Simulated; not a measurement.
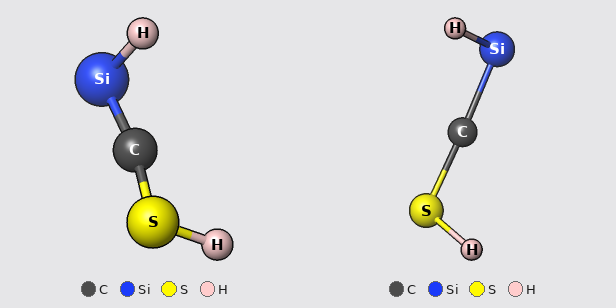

Two views of one molecule.

Describe the molecule.

It has 5 atoms: 1 carbon, 2 hydrogen, 1 sulfur and 1 silicon (CH₂SSi). Coordination, clear cases only: 1 Si bent; 1 S bent.

More results for the same structure follow; atom numbers are the same in all pictures, views and colours differ. The computed structure is the end point of a PBE0-D4/def2-TZVP optimisation. No frequency run is at hand to confirm it as a minimum.

## Shape

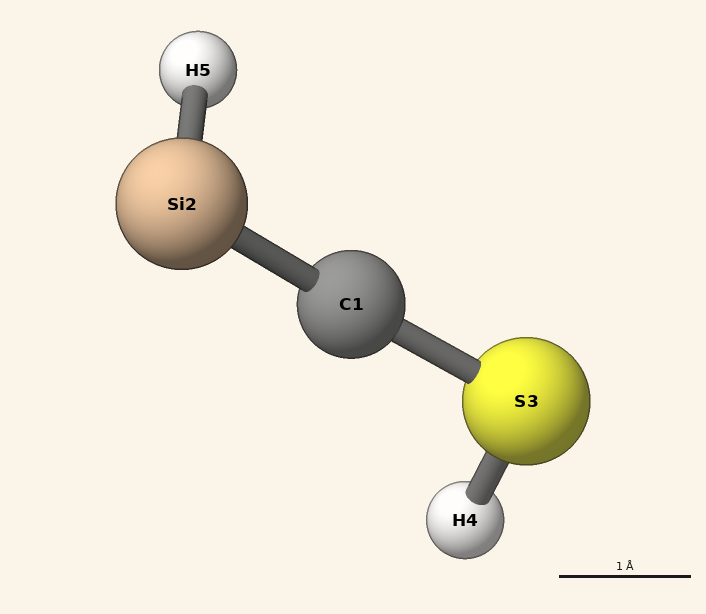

No frequency run is at hand to confirm it as a minimum.

Which atoms are bonded, and how long are the bonds?

| bond | length (Å) |
| --- | --- |
| C1–Si2 | 1.707 |
| C1–S3 | 1.614 |
| Si2–H5 | 1.526 |
| S3–H4 | 1.366 |

## Dipole moment

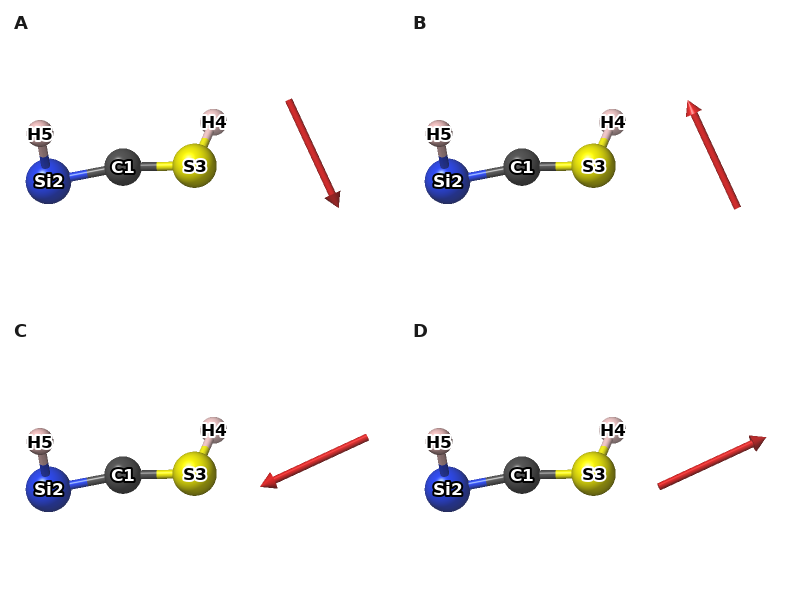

The same molecule four times, each with an arrow. No frequency run is at hand to confirm it as a minimum. Method: RKS PBE0-D4/def2-TZVP.

> Which arrow points along the dipole moment, from the negative to the positive end?

D. The dipole moment is 1.77 D; it points from the side of Si2, H5 to the side of H4 (the outermost atoms at the two ends).

## Electronic properties

No frequency run is at hand to confirm it as a minimum. Level of theory: RKS PBE0-D4/def2-TZVPP.

> Give the HOMO energy (Kohn–Sham orbital) at this level.

−6.81 eV.

> What is the LUMO energy (Kohn–Sham orbital)?

−2.26 eV.

## Charges

The questions are on Mulliken charges. No frequency run is at hand to confirm it as a minimum. Method: RKS PBE0-D4/def2-TZVP.

List the Mulliken charges.

```
atom  value (e)
  C1      −0.13
 Si2      −0.03
  S3      −0.02
  H4       0.15
  H5       0.03
```

Mulliken values depend strongly on the basis set and can even reverse the polarity of a bond.

Wall-clock times with 5 atoms in the input: PBE0-D4/def2-TZVPP, 2.6 s; PBE0-D4/def2-TZVP, 83 s. They ran on 2 threads of Arm Neoverse N1. Launch command: `dft run in.yaml --threads 2 --pin off --events-out ev --progress --plain --max-ram 4352MiB`. This isn't a like-for-like benchmark. The hosts were shared, and the program was a development build.
